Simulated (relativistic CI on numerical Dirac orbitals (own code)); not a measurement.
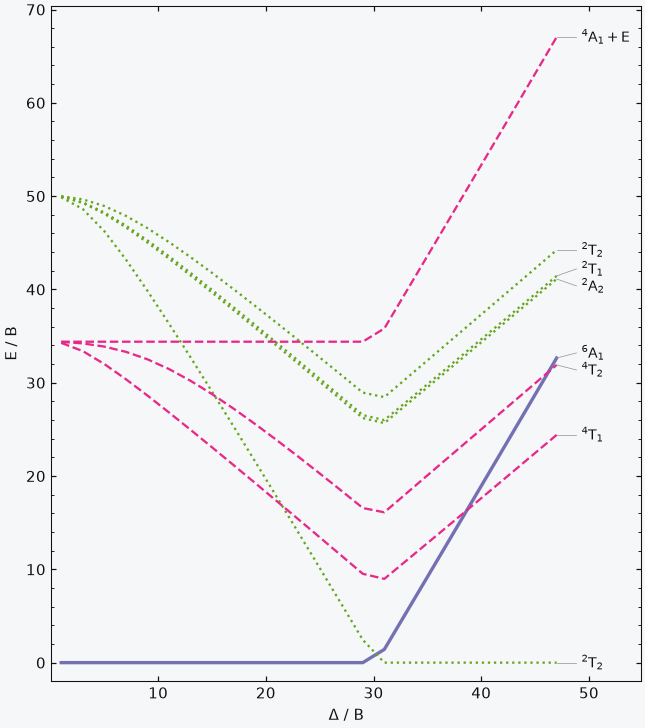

Energies of the terms of d⁵ in an octahedral field as Δ is swept, with B = 580 cm⁻¹, C = 2,830 cm⁻¹. Parametric ligand-field model of a d shell (Racah B and C, crystal field, no spin-orbit coupling), computed by exact diagonalisation. Parity subscripts are left off.

**Where does the ground state change, and which bands are spin-allowed?**

The ground state changes: ⁶A₁ from Δ/B = 1.00, then ²T₂ from Δ/B = 31.0. This is a change of spin, from S = 2.5 to S = 0.5, between Δ/B = 29.0 and Δ/B = 31.0. At Δ/B = 31.0 the lowest spin-allowed transitions from ²T₂ go to ²A₂ at 14,900 cm⁻¹ (671 nm), ²T₁ at 15,100 cm⁻¹ (663 nm) and ²T₂ at 16,500 cm⁻¹ (606 nm).
